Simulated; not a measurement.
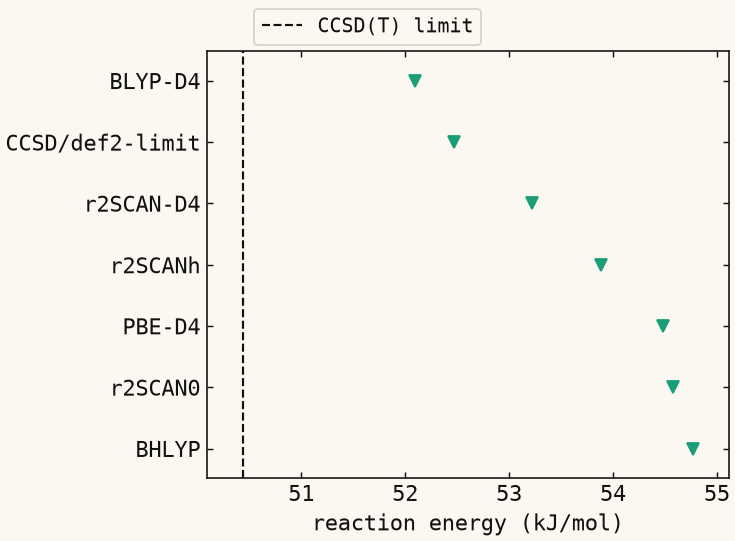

Electronic reaction energy of CH₅ClSn ([CH3][SnH2][Cl]) + ZrNH₂Cl₂F ([NH2][Zr]([F])([Cl])[Cl]) → CH₅FSn ([CH3][SnH2][F]) + ZrNH₂Cl₃ ([NH2][Zr]([Cl])([Cl])[Cl]) (SMILES in brackets) at several levels (functionals in def2-TZVPP unless a basis is named), isolated molecules at PBE0-D4 triple-zeta geometries, minima by their frequencies, no zero-point or thermal terms. The line is frozen-core CCSD(T) at the basis limit (MP2 extrapolated from triple and quadruple zeta, plus CCSD(T) less MP2 in a smaller set). No dispersion term is added to r2SCANh, r2SCAN0 and BHLYP. Core potentials past Kr.

What range do the values span, the line included?

From 50.4 kJ/mol (CCSD(T) limit) to 54.8 kJ/mol (BHLYP).

Give the values.

| level | kJ/mol | less CCSD(T) limit |
| --- | --- | --- |
| BLYP-D4 | 52.1 | 1.7 |
| CCSD/def2-limit | 52.5 | 2.0 |
| r2SCAN-D4 | 53.2 | 2.8 |
| r2SCANh | 53.9 | 3.4 |
| PBE-D4 | 54.5 | 4.0 |
| r2SCAN0 | 54.6 | 4.1 |
| BHLYP | 54.8 | 4.3 |
| CCSD(T) limit | 50.4 | 0.0 |

Note: outer-core shells are correlated without core-valence functions, which makes the correlated values less sure; spin-orbit coupling is left out, and with Sn it can shift these values.
